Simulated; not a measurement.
# Gap against volume in random wurtzite alloy of AlN and GaN (72 atoms)

The cell holds 72 atoms: 18 Ga, 36 N and 18 Al. Cell: a = 9.543 Å, b = 9.542 Å, c = 10.226 Å, α = 90.0°, β = 90.0°, γ = 120.0°. It derives from AlN (wurtzite) and GaN, repeated 3×3×2. The starting structure: Wurtzite AlN, 3 x 3 x 2 conventional cells, 18 of 36 Al sites given to Ga at random (x = 0.500), lattice by Vegard's rule (a = 3.151 Å, c = 5.083 Å); not relaxed, displaced by a Gaussian of 0.02 Å.

Calculated with an electronic-structure code: Kohn-Sham DFT, PBE, PAW (set soft_1), plane waves; cutoff 420 eV, Γ point, fixed occupations. The relaxed cell was scaled evenly and the atoms were relaxed at each volume. The gap is that between the highest filled and the lowest empty Kohn-Sham level on the run's k-points.

```
volume (Å³/atom)  gap (eV)
          10.080               3.521
          10.528                   ?
          10.864               2.958
          11.200               2.729
          11.536               2.511
          11.872               2.303
```

**Question.** Fit a straight line in ln V to the rows given and interpolate to the withheld row.

**Working.**

A volume deformation potential makes the spacing linear in u = ln(V/V0), with V0 = 11.200 Å³ the relaxed volume; v is the spacing.

| u = ln(V/V0) | v (eV) |
| --- | --- |
| -0.105362 | 3.5209 |
| -0.0304589 | 2.9582 |
| 0 | 2.7294 |
| 0.0295594 | 2.511 |
| 0.0582688 | 2.3033 |

With n = 5: mean u = -0.00959851, mean v = 2.80456, Σ(u − ū)² = 0.015837, Σ(u − ū)(v − v̄) = -0.11804. Slope b = -0.11804 / 0.015837 = -7.4533; intercept a = v̄ − b ū = 2.7330.

At the withheld volume u = -0.06187, and v = a + b u.

Prediction at 10.528: 3.194 eV. The run gave 3.194 eV, so the fit is high by 1.9e-4 eV (0.0060 % of the value).

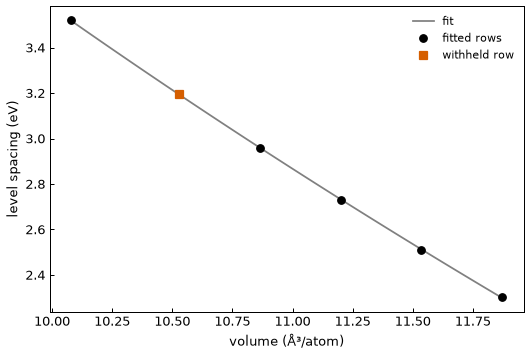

The fit, the rows that it rests on and the withheld row.

The slope, -7.45 eV, says that the spacing narrows on expansion. Among the rows given, the largest miss of the fit is at 11.872, by 0.0046 eV (0.38 % of the range of the table).

Limits: The table spans 16 % in volume, wide for a linear law. Semilocal functionals tend to put gaps under measured ones. Only the Γ point is sampled. The mesh needn't hold the band edges.

Wall times in the study that this comes from, which may hold more runs than are used here (PBE, AlGaN2, 72 atoms, k-mesh 1×1×1, cutoff 420 eV), all on 4 threads of Arm Neoverse V1, shared host:

| run | runs | wall time |
| --- | --- | --- |
| SCF and DOS | 1 | 14 s |
| relaxation of atoms | 5 | 17 to 25 s each |

[Logs are printed without paths, hosts, clocks, repeated set-up lines and the standing remarks that a program may print on its own settings, such as how far it seeks lower states.]

[Hosts, paths, dates, database ids (printed as entryN), source tags and the programs' standing remarks are cut or masked in the printed files.]
